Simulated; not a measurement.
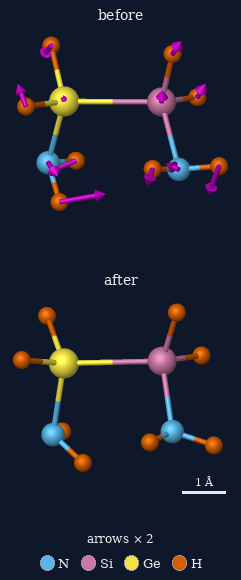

The structure of GeSiN$_{2}$H$_{8}$ (coarse preliminary run) before (top) and after (bottom) a relaxation, at one scale. The purple arrows give the displacements, magnified 2 times.

The picture is a ball-and-stick view, seen at a tilt.

The start comes from a force field.

The calculation used RKS PBE-D4/def2-SVP. Settings: force threshold 0.03 eV/Å; at most 200 steps.

Summarise the run.

Answer. An H atom moves most after the best rigid fit: 0.56 Å. By element the largest moves are H 0.56 Å, N 0.31 Å, Si 0.19 Å, Ge 0.07 Å. Some distances before and after: H–Si 1.447 → 1.517 Å, N–Si 1.830 → 1.765 Å, Ge–N 1.819 → 1.877 Å, H–N 1.088 → 1.032 Å. Bond angles that change, for instance: Si–N–H 104.0° → 116.5°, Si–N–H 106.4° → 117.0°, N–Si–Ge 109.6° → 102.1°. Among other motions, groups turn about Ge–N by about 30°. The energy falls by 39.4 kJ/mol in 17 accepted moves (18 points after the start). Largest force component: 2.7 eV/Å at the start, 0.026 eV/Å at the end. The line search rejected the trial step at point 4 of the run, counted from 0. The forces were under the threshold at step 6 (counted from 0), but the run went on from there. Cost: 21 s on 4 threads of Arm Neoverse V2, on a shared host.
